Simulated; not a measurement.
# A low-energy model for TiS2 (1T sheet): bands, U and J

Wanted: the parameters of a Hubbard-Kanamori model for TiS2 (1T sheet).

Method: non-magnetic PBE, then constrained RPA, plane waves, PAW.

## 1. Set-up

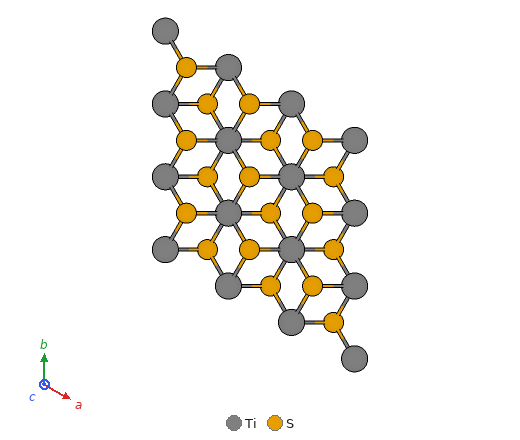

Start, viewed from above; titanium grey, sulfur orange. 3×3×1 cells are drawn. Some periodic images of atoms are drawn too.

The cell holds 3 atoms: 1 Ti and 2 S. Its edges and angles: a = 3.417 Å, b = 3.417 Å, c = 29.382 Å, α = 90.0°, β = 90.0°, γ = 120.0°. Vacuum lies along c.

As a file:

```cif
data_structure
_symmetry_space_group_name_H-M 'P 1'
_symmetry_Int_Tables_number 1
_cell_length_a 3.4170
_cell_length_b 3.4170
_cell_length_c 29.3817
_cell_angle_alpha 90.000
_cell_angle_beta 90.000
_cell_angle_gamma 120.000
_cell_volume 297.10
loop_
_atom_site_label
_atom_site_type_symbol
_atom_site_fract_x
_atom_site_fract_y
_atom_site_fract_z
_atom_site_occupancy
Ti1 Ti 0.00000 0.00000 0.31977 1
S2 S 0.33333 0.66667 0.36803 1
S3 S 0.66667 0.33333 0.27151 1
```

The structure was relaxed with PBE. The structure was generated from a model, not taken from a measurement. The runs that relaxed it are not among those shown. The program's search for lower electronic states was switched off, so nothing shows that the state found is the lowest. The default PAW set here is soft_2. Its files were made with PBE. The Coulomb interaction is cut off across the vacuum.

## 2. PBE bands and orbital weights

This step: DFT, PBE, plane waves, PAW.

input.yaml reads:

```yaml
crystal:
  lattice:
    - [0.0, 2.41619628, 2.41619628]
    - [2.41619628, -2.41619628, 0.0]
    - [16.96351674, 16.96351674, -16.96351674]
  atoms:
    - { symbol: Ti, position: [0.0, 0.0, 0.3197713847] }
    - { symbol: S, position: [0.3333333333, 0.6666666667, 0.3680292117] }
    - { symbol: S, position: [0.6666666667, 0.3333333333, 0.2715135577] }
  periodic: [true, true, false]
kpoints:
  mp_grid: { grid: [9, 9, 1] }
  band_path:
    path:
      - [0.0, 0.0, 0.0]
      - [0.5, 0.0, 0.0]
      - [0.33333333, 0.33333333, 0.0]
      - [0.0, 0.0, 0.0]
    npoints: 10
hamiltonian:
  xc: pbe
scf:
  occupations: { method: gaussian, width: 0.08 }
  n_extra_bands: 19
  max_iter: 150
  lower_state_search: "off"
output:
  eigenvalues: true
  forces: true
  stress: true
  fatbands: true
  write_density: true
  write_potential: true
  elf: true
  volumetric_format: npy
```

Started as:

```sh
> dft run input.yaml --threads 8 --pin off --max-ram 14745MiB --backend cpu --events-out ev --progress --plain --runs-dir out
```

Numbers of over 12 decimals in the logs are rounded to 6 here.

Log:

```text
scf.n_extra_bands = 19 over 12 filled bands (N_el = 24.0): the run solves 31 bands
Engine: dft, x86_64-unknown-linux-gnu
Pseudopotentials: kind: paw
Pseudopotential: Ti, paw, valence charge 12, recommended cutoff 420 eV (normal), Ti.paw
Pseudopotential: S, paw, valence charge 6, recommended cutoff 420 eV (normal), S.paw
Functional definition: PBE
  parameter kappa = 0.804
  parameter beta = 0.066725
  exchange = pbe_x(kappa = kappa, mu = beta*pi^2/3)
  correlation = pbe_c(beta = beta)
Crystal: 3 atoms, lattice volume = 297.099 Å³
Basis set: ecut = 420 eV, 5811 PW (Γ), exchange–correlation on 48×48×400 points (8 copies of the dense FFT grid, shifted against one another)
Bands: 31, of which v1, the nominal top of the filled ones, is band 12 counted from 1 (11 counted from 0)
Symmetry: 12 space group operations
Space group: P-3m1 (ITA 164), of the structure as read, at distance tolerance 6.7e-5 Å
k-points: 12 of 81
Non-local potential: Ti, projectors of the file, l = 0: 3, l = 1: 2, l = 2: 3, l = 3: 1
Non-local potential: S, projectors of the file, l = 0: 2, l = 1: 2, l = 2: 2
PAW form: soft (Blöchl's): semilocal exchange-correlation on the pseudo side does not see the compensation charge
PAW one-centre angular grid: Ti, 590 points (default); XC on 64 Gauss nodes
PAW one-centre angular grid: S, 110 points (default); XC on 64 Gauss nodes
Initial density: superposition of atomic densities (neutral atoms: chi_scale 0, normalization atom), corrected by the library's trained network
Initial wavefunctions: pseudopotential atomic-orbital guess
Functional: x = pbe(κ = 0.804, μ = 0.219515), c = pbe(β = 0.066725)
SCF iter   1: F=—  HF=-4307.690346 eV  |F-HF|=—  |Δ(HF+E_count)|=         —  Δρ=1.58e-3  dr2=1.66e-2  ethr=1.77e-3  ⟨swp⟩=10.1  Hψ=2821  notcnv=0  defer=86
preconditioner: auto → LDOS  [insulator: Δε(μ)=0.127 eV  Ē_g=12.548 eV  σ=0.080 eV  W_gap=0.71  n_scr=16 (ndim 8)  ℏωp=8.6 eV  f_vac=0.771  D(μ)=0.61/eV (n_scr^D=4)  ε∞_Penn≈1.5  β→1.0]
SCF iter   2: F=—  HF=-4307.697482 eV  |F-HF|=—  |Δ(HF+E_count)|=   7.14e-3  Δρ=3.03e-3  dr2=7.09e-2  ethr=6.93e-5  ⟨swp⟩=3.2  Hψ=690  notcnv=0  defer=168
SCF iter   3: F=—  HF=-4307.689772 eV  |F-HF|=—  |Δ(HF+E_count)|=   7.71e-3  Δρ=2.86e-4  dr2=4.11e-4  ethr=6.93e-5  ⟨swp⟩=2.0  Hψ=334  notcnv=0  defer=168
SCF iter   4: F=—  HF=-4307.689716 eV  |F-HF|=—  |Δ(HF+E_count)|=   5.59e-5  Δρ=4.11e-5  dr2=9.99e-6  ethr=1.71e-6  ⟨swp⟩=2.9  Hψ=394  notcnv=0  defer=168
SCF iter   5: F=—  HF=-4307.689562 eV  |F-HF|=—  |Δ(HF+E_count)|=   1.54e-4  Δρ=1.95e-5  dr2=1.93e-6  ethr=4.16e-8  ⟨swp⟩=3.5  Hψ=445  notcnv=0  defer=168
iter 6 met the thresholds in force, and the SCF goes on: an eigenvalue changes by 10.55 meV, over its tolerance of 10.00 meV (output.eigenvalues, Limitations)
SCF iter   6: F=-4307.689562 eV  HF=-4307.689562 eV  |F-HF|=1.84e-7  |Δ(HF+E_count)|=   1.67e-7  Δρ=3.98e-6  dr2=3.04e-8  ethr=4.17e-10  ⟨swp⟩=28.6  Hψ=4877  notcnv=0
SCF iter   7: F=-4307.689562 eV  HF=-4307.689562 eV  |F-HF|=3.10e-8  |Δ(HF+E_count)|=   1.66e-7  Δρ=1.14e-6  dr2=4.12e-9  ethr=1.27e-10  ⟨swp⟩=15.8  Hψ=2711  notcnv=0
SCF 1 converged in 7 iterations: F = -4307.689562 eV  dr2 = 4.12e-9
  greatest PAW one-centre occupation: 0.999 electrons in one spin orbital (limit 2), on the Ti atom at site 0 (counted from 0), in its partial waves of l = 0
NSCF: frozen V_eff on 31 k-points
SCF converged after 7 iterations
an eigenvalue changed by more than its tolerance at an iteration that met the thresholds in force, so the SCF went on 1 time: the last check found none over its tolerance
Free energy (F): -4307.689562 eV
Harris-Foulkes:  -4307.689562 eV  (|F-HF|=3.10e-8)
Internal energy: -4307.686894 eV  (E = F + TS)
E sigma→0 (E₀):  -4307.688228 eV
Entropy (-TS):   -0.002668 eV (-0.889 meV/atom)
Fermi energy:    -5.769171 eV
--- Per-component energies (eV) ---
  E_band       = -541.051146
  E_kinetic    = 484.593402
  E_local      = -32396.776664  (includes V_loc(G=0)·N_el)
  E_nonlocal   = 62.575461
  E_hartree    = 15892.112009
  E_xc         = -292.122859
  E_vxc        = -297.315786  (∫ρ·V_xc dr)
  E_paw        = -2246.700061  (= ΣΔE_a)
  E_vpaw       = -178.356681  (= ΣTr[D̂ρ^β])
  E_aug_tail   = 0.000134  (compensation charges beyond the density's cutoff)
  E_ewald      = 14188.631682
  E_smearing   = -0.002668  (= −TS)
  E_closure    = 0.000000  (closes the sum)
  Σ components = -4307.689562   (vs F -4307.689562, Δ=0.00e0)
--- Forces (eV/Å), atoms counted from 1 ---
  atom   1  Ti     0.00000000     0.00000000     0.00000000
  atom   2  S      0.00458096     0.00458096    -0.00458096
  atom   3  S     -0.00458096    -0.00458096     0.00458096
  max |Σ_I F_I| component: 1.82e-17 eV/Å
--- 2D stress c σ (N/m, compression-positive) ---
       -0.032415       0.016208      -0.016208
        0.016208      -0.032415      -0.016208
       -0.016208      -0.016208      -0.032415
  P = ½ c Tr σ = -0.0486 N/m
--- Band table (eV; the first three rows and the last of 12) ---
  k-point 0: bands = [... 8 lower, -8.5720, -7.1910, -5.7915, -5.7915, -5.3596, -5.3596, -4.7074, -2.1902, ... 15 higher]
  k-point 1: bands = [... 8 lower, -8.5226, -6.8863, -6.8367, -6.3543, -5.1850, -4.8265, -4.4594, -2.6453, ... 15 higher]
  k-point 2: bands = [... 8 lower, -8.4332, -8.3396, -6.9145, -6.7532, -5.3539, -4.3935, -4.1464, -2.9641, ... 15 higher]
  k-point 11: bands = [... 8 lower, -9.8104, -8.4220, -8.1831, -8.1831, -4.6926, -4.2007, -4.2007, -2.5988, ... 15 higher]
  ° read free of the cell's end (the report's vacuum.weakly_bound_levels)
```

Run time: 2.1 s. Hardware: 8 threads of Intel Xeon Platinum 8559C (Emerald Rapids), shared host; peak memory 0.86 GiB; 14 s of CPU time.

This step gave:

* filled bands: 12
* gap: 0.07014 eV
* valence top at: Γ
* conduction bottom at: M
* least direct gap: 0.4319 eV

The gap is indirect, with the least direct gap 0.36 eV higher.

The electronic bands at the labelled points (eV, zero at the Fermi level):

| point | band 9 | band 10 | band 11 | band 12 | band 13 | band 14 | band 15 | band 16 |
| --- | --- | --- | --- | --- | --- | --- | --- | --- |
| Γ | -2.80 | -1.42 | -0.02 | -0.02 | 0.41 | 0.41 | 1.06 | 3.58 |
| M | -2.85 | -2.75 | -1.94 | -1.43 | 0.05 | 1.43 | 1.81 | 3.55 |
| K | -4.04 | -2.65 | -2.41 | -2.41 | 1.08 | 1.57 | 1.57 | 3.17 |
| Γ | -2.80 | -1.42 | -0.02 | -0.02 | 0.41 | 0.41 | 1.06 | 3.58 |

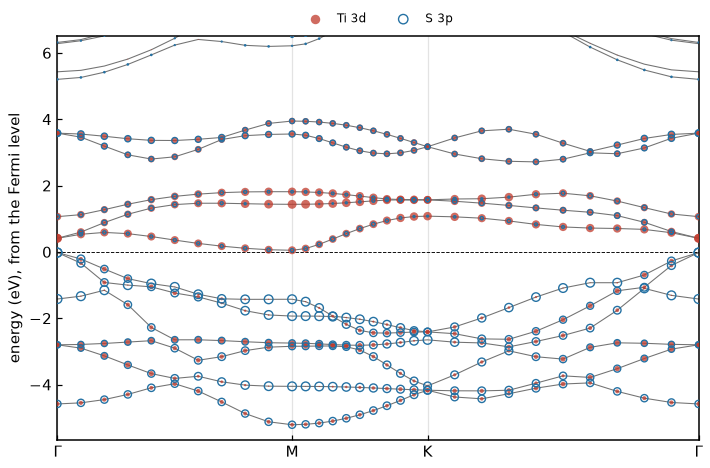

Electronic bands along the path; dots are coloured as in the legend, and their area grows with the weight.

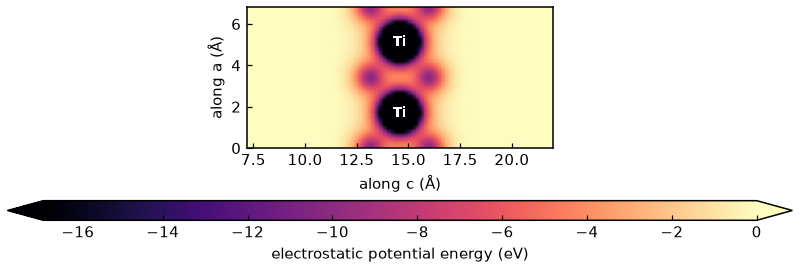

Electrostatic potential energy in the ca plane at fractional y = 0.000, with atoms of Ti within 0.2 Å of it. With pseudopotentials it is smooth inside the atoms' cores, unlike the true potential. The map starts off the cell's origin, so that atoms lie inside it. The far vacuum is left out of the map.

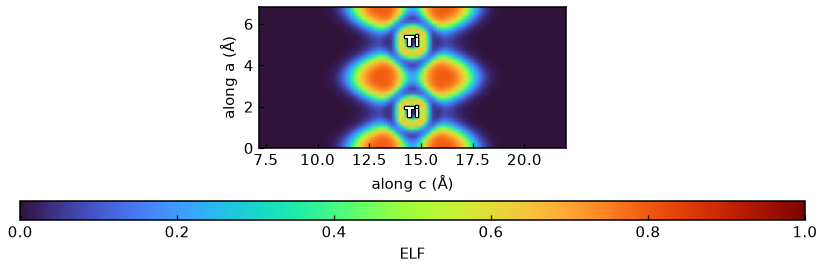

ELF in the ca plane at fractional y = 0.000, with atoms of Ti within 0.2 Å of it. It is the smooth field of the valence electrons, not physical close to the nuclei. The map starts off the cell's origin, so that atoms lie inside it. The far vacuum is left out of the map.

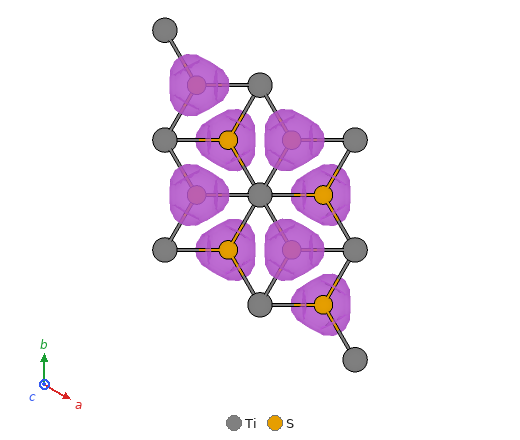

Surface of ELF = 0.84. 2×2×1 cells are drawn.

## 3. Constrained RPA: Ti t2g + anion p, bands v6 to c3, 6×6×1 mesh, medium accuracy

Constrained RPA screens the interaction with every transition except those inside the target bands, which a later many-body model would treat itself.

This step: constrained RPA on PBE, plane waves, PAW.

input.yaml, the sections that differ from step 2:

```yaml
kpoints:
  mp_grid: { grid: [9, 9, 1] }
output:
  crpa:
    kmesh: [6, 6, 1]
    target_bands: [v6, c3]
    projections:
      - { species: Ti, l: d, shell: 3, orbitals: [dxz, dyz, dxy] }
      - { species: S, l: p, shell: 3 }
  local_orbitals:
    kmesh: [12, 12, 1]
    orbitals:
      - { species: Ti, l: d, shell: 3, orbitals: [dxz, dyz, dxy] }
      - { species: S, l: p, shell: 3 }
    window: { bands: [v6, c3] }
    seedname: lo
# crystal, hamiltonian, scf: as in step 2
```

Log:

```text
[...]
Crystal: 3 atoms, lattice volume = 297.099 Å³
Basis set: ecut = 420 eV, 5811 PW (Γ)
Bands: 31, of which v1, the nominal top of the filled ones, is band 12 counted from 1 (11 counted from 0)
Symmetry: 12 space group operations
[...]
k-points: 12 of 81
[...]
SCF iter   1: F=—  HF=-4307.690174 eV  |F-HF|=—  |Δ(HF+E_count)|=         —  Δρ=1.58e-3  dr2=1.67e-2  ethr=1.77e-3  ⟨swp⟩=10.0  Hψ=2819  notcnv=0  defer=87
[...]
SCF iter   6: F=-4307.689616 eV  HF=-4307.689616 eV  |F-HF|=7.14e-8  |Δ(HF+E_count)|=   2.26e-7  Δρ=4.14e-6  dr2=3.39e-8  ethr=4.17e-10  ⟨swp⟩=18.6  Hψ=3595  notcnv=0
SCF 1 converged in 6 iterations: F = -4307.689616 eV  dr2 = 3.39e-8
[...]
NSCF: frozen V_eff on 22 k-points
[...]
cRPA screening: q 1/36
cRPA screening: q 2/36
cRPA screening: q 6/36 (q-point 3)
cRPA screening: q 10/36 (q-point 4)
cRPA screening: q 12/36 (q-point 8)
cRPA screening: q 14/36 (q-point 9)
cRPA screening: q 18/36 (q-point 10)
cRPA screening: q 22/36 (q-point 11)
cRPA screening: q 26/36 (q-point 12)
cRPA screening: q 28/36 (q-point 15)
cRPA screening: q 30/36 (q-point 16)
cRPA screening: q 34/36 (q-point 17)
cRPA screening: q 36/36 (q-point 22)
SCF converged after 6 iterations
Free energy (F): -4307.689616 eV
[...]
Internal energy: -4307.686947 eV  (E = F + TS)
E sigma→0 (E₀):  -4307.688282 eV
Entropy (-TS):   -0.002669 eV (-0.890 meV/atom)
Fermi energy:    -5.768866 eV
[...]
--- Band table (eV; the first three rows and the last of 12) ---
  k-point 0: bands = [... 8 lower, -8.5717, -7.1907, -5.7912, -5.7912, -5.3593, -5.3593, -4.7071, -2.1900, ... 15 higher]
  k-point 1: bands = [... 8 lower, -8.5223, -6.8860, -6.8364, -6.3540, -5.1848, -4.8262, -4.4591, -2.6451, ... 15 higher]
  k-point 2: bands = [... 8 lower, -8.4329, -8.3392, -6.9142, -6.7529, -5.3537, -4.3932, -4.1461, -2.9639, ... 15 higher]
  k-point 11: bands = [... 8 lower, -9.8101, -8.4216, -8.1829, -8.1829, -4.6924, -4.2005, -4.2005, -2.5986, ... 15 higher]
  the weakly bound empty levels are not read free of the cell's end (no_gap_told)
--- cRPA (band scheme, projected local orbitals): target bands 7..15 (1-based), 9 Wannier function(s), 6×6×1 mesh, 30 bands' worth read of 35 solved, ecut_chi 136.0 eV, v(q+G=0) probe_charge, pair densities all_electron ---
  χ-basis size per q: N_G = 1055..1105
  window electrons = 12.0000, filled by tetrahedron_uncorrected; constrained ε̄⁻¹(q = 0, 0) head = 0.701551; min gauge Gram eig = 0.4412
  Kanamori averages over each shell's own Wannier functions (sites counted from 0, functions from 1):
  Each shell's averages of U are screened by what lies outside the whole window alone: parameters of one model of all the shells.
    Site 0, 3D, 3 of 5 d orbitals (Wannier functions 1, 2, 3; wannier90's mr 2, 3, 5):
      screened: U = 5.4304 eV, U' = 4.4878 eV, J = 0.4643 eV
      screened, to within: U = 1.6e-2 eV, U' = 1.6e-2 eV, J = 7.4e-4 eV
      bare: V = 16.1563 eV, V' = 14.9635 eV, J = 0.5848 eV
    Site 1, 3P, 3 of 3 p orbitals (Wannier functions 4, 5, 6; wannier90's mr 1, 2, 3):
      screened: U = 4.8968 eV, U' = 3.9745 eV, J = 0.3747 eV
      screened, to within: U = 9.3e-3 eV, U' = 9.3e-3 eV, J = 7.7e-4 eV
      bare: V = 11.7539 eV, V' = 10.2274 eV, J = 0.5910 eV
    Site 2, 3P, 3 of 3 p orbitals (Wannier functions 7, 8, 9; wannier90's mr 1, 2, 3):
      screened: U = 4.8968 eV, U' = 3.9745 eV, J = 0.3747 eV
      screened, to within: U = 9.3e-3 eV, U' = 9.3e-3 eV, J = 7.7e-4 eV
      bare: V = 11.7539 eV, V' = 10.2274 eV, J = 0.5910 eV
  Hermiticity witness max|P − P†| over intra, direct and exchange elements: 8.88e-15 eV (screened), 5.85e-17 eV (bare)
  Reality witness max|Im| over intra, direct and exchange elements: 7.50e-12 eV (screened), 1.83e-11 eV (bare)
```

The job ended after 69 s (8 threads; peak memory 2.7 GiB).

This step gave:

```yaml
u: 5.430 eV
u_prime_inter_orbital: 4.488 eV
j: 0.4643 eV
bare_v: 16.16 eV
bare_j: 0.5848 eV
stated_bound_on_u: 0.01534 eV
u_over_bare_v: 0.3361
electrons_in_the_window: 12
head_of_the_constrained_inverse_dielectric_matrix: 0.7016
least_eigenvalue_of_the_projection_s_overlap: 0.4412
target_functions: 9
bands_in_the_sums: 30
r_m_s_miss_of_the_model_bands: 3.80e-4 eV
width_of_the_target_bands: 7.027 eV
weight_of_the_projected_orbitals_in_the_window: 0.9558
```

On the Ti t2g shell, screening brings the on-site interaction from 16.2 eV down to U = 5.43 eV.

Kanamori averages over each shell's functions. Crpa shells, by row:

```csv
site,element,shell,orbitals,U (eV),U' (eV),J (eV),bare V (eV),bare V' (eV),bare J (eV),bound on U (eV)
1,Ti,3D,3,5.43,4.488,0.4643,16.16,14.96,0.5848,0.01534
2,S,3P,3,4.897,3.974,0.3747,11.75,10.23,0.591,0.009295
3,S,3P,3,4.897,3.974,0.3747,11.75,10.23,0.591,0.009295
```

Density-density elements U_iijj, eV. U matrix, by row:

| orbital | Ti1 dxz | Ti1 dyz | Ti1 dxy | S2 pz | S2 px | S2 py | S3 pz | S3 px | S3 py |
| --- | --- | --- | --- | --- | --- | --- | --- | --- | --- |
| Ti1 dxz | 5.43 | 4.488 | 4.488 | 2.363 | 2.913 | 2.321 | 2.913 | 2.363 | 2.321 |
| Ti1 dyz | 4.488 | 5.43 | 4.488 | 2.2 | 2.648 | 2.2 | 2.913 | 2.321 | 2.363 |
| Ti1 dxy | 4.488 | 4.488 | 5.43 | 2.321 | 2.913 | 2.363 | 2.648 | 2.2 | 2.2 |
| S2 pz | 2.363 | 2.2 | 2.321 | 4.897 | 3.974 | 3.974 | 2.08 | 2.167 | 1.963 |
| S2 px | 2.913 | 2.648 | 2.913 | 3.974 | 4.897 | 3.974 | 2.167 | 2.08 | 1.963 |
| S2 py | 2.321 | 2.2 | 2.363 | 3.974 | 3.974 | 4.897 | 1.963 | 1.963 | 1.852 |
| S3 pz | 2.913 | 2.913 | 2.648 | 2.08 | 2.167 | 1.963 | 4.897 | 3.974 | 3.974 |
| S3 px | 2.363 | 2.321 | 2.2 | 2.167 | 2.08 | 1.963 | 3.974 | 4.897 | 3.974 |
| S3 py | 2.321 | 2.363 | 2.2 | 1.963 | 1.963 | 1.852 | 3.974 | 3.974 | 4.897 |

Exchange elements U_ijji, eV. J matrix, by row:

```csv
orbital,Ti1 dxz,Ti1 dyz,Ti1 dxy,S2 pz,S2 px,S2 py,S3 pz,S3 px,S3 py
Ti1 dxz,-,0.464,0.464,0.036,0.128,0.007,0.128,0.036,0.007
Ti1 dyz,0.464,-,0.464,0.004,0.073,0.004,0.128,0.007,0.036
Ti1 dxy,0.464,0.464,-,0.007,0.128,0.036,0.073,0.004,0.004
S2 pz,0.036,0.004,0.007,-,0.375,0.375,0.006,0.019,0.002
S2 px,0.128,0.073,0.128,0.375,-,0.375,0.019,0.006,0.002
S2 py,0.007,0.004,0.036,0.375,0.375,-,0.002,0.002,0
S3 pz,0.128,0.128,0.073,0.006,0.019,0.002,-,0.375,0.375
S3 px,0.036,0.007,0.004,0.019,0.006,0.002,0.375,-,0.375
S3 py,0.007,0.036,0.004,0.002,0.002,0,0.375,0.375,-
```

Projected local orbitals of the target window. The electronic bands at the labelled points (eV, zero at the Fermi level; v1 is the highest filled band, c1 the lowest empty one):

```
point     v4     v3     v2     v1    c1    c2    c3
    Γ  -2.80  -1.42  -0.02  -0.02  0.41  0.41  1.06
    M  -2.85  -2.75  -1.94  -1.43  0.05  1.43  1.81
    K  -4.04  -2.65  -2.41  -2.41  1.08  1.57  1.57
    Γ  -2.80  -1.42  -0.02  -0.02  0.41  0.41  1.06
```

The same for Kohn-Sham, solved directly:

```
point     v4     v3     v2     v1    c1    c2    c3
    Γ  -2.80  -1.42  -0.02  -0.02  0.41  0.41  1.06
    M  -2.85  -2.75  -1.94  -1.43  0.05  1.43  1.81
    K  -4.04  -2.65  -2.41  -2.41  1.08  1.57  1.57
    Γ  -2.80  -1.42  -0.02  -0.02  0.41  0.41  1.06
```

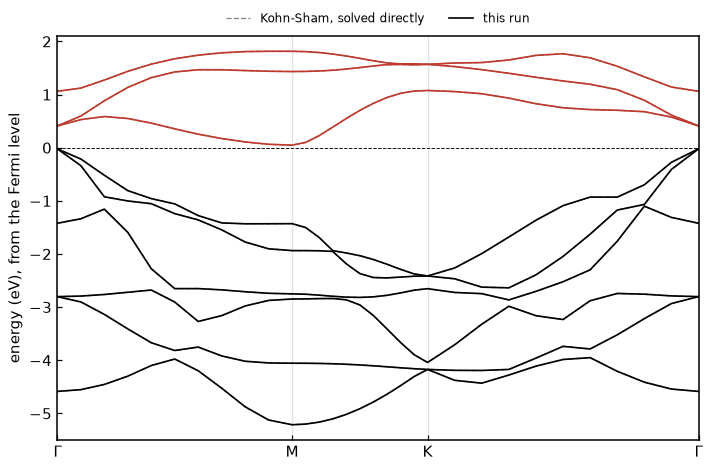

Electronic bands along the path; lines of filled and empty bands in two colours; dashed: Kohn-Sham, solved directly.

Onsite levels, by row:

```
orbital  level less Fermi level (eV)
Ti1 dxz                       0.4042
Ti1 dyz                       0.4042
Ti1 dxy                       0.4042
  S2 pz                       -2.468
  S2 px                       -2.468
  S2 py                       -2.468
  S3 pz                       -2.468
  S3 px                       -2.468
  S3 py                       -2.468
```

Largest distinct elements between sites. Hoppings, by row:

| from | to | cell | distance (Å) | t (eV) |
| --- | --- | --- | --- | --- |
| Ti1 dxz | S3 px | 0 0 0 | 2.429 | -0.8354 |
| S3 py | S2 py | 1 -1 0 | 4.859 | 0.6085 |
| Ti1 dxy | Ti1 dxy | 0 -1 0 | 3.417 | -0.4071 |
| S3 px | S2 px | 0 0 0 | 3.455 | 0.3089 |
| S3 px | S3 py | 0 -1 0 | 3.417 | -0.2595 |
| S3 px | S3 px | 0 1 0 | 3.417 | 0.2534 |
| S3 py | S3 pz | 1 0 0 | 3.417 | 0.1329 |
| Ti1 dxz | Ti1 dxz | 1 0 0 | 3.417 | 0.1145 |
| Ti1 dxz | S2 py | 1 0 0 | 4.193 | 0.098 |
| Ti1 dyz | Ti1 dxz | 0 -1 0 | 3.417 | -0.0934 |
| Ti1 dyz | S2 py | 1 -1 0 | 5.409 | -0.0933 |
| S3 pz | S3 pz | 0 -1 0 | 3.417 | -0.0829 |

[end of part 1 of 2]

[Paths, hosts, dates, memory and timing lines, banners, echoed tables and standing remarks are left out of the program output.]

[Logs are printed without paths, hosts, clocks, repeated set-up lines and the standing remarks that a program may print on its own settings, such as how far it seeks lower states.]

[Runs of the session that timed out or met a known fault of the program may be left out.]

[Hosts, paths, dates, database ids (printed as entryN), source tags and the programs' standing remarks are cut or masked in the printed files.]
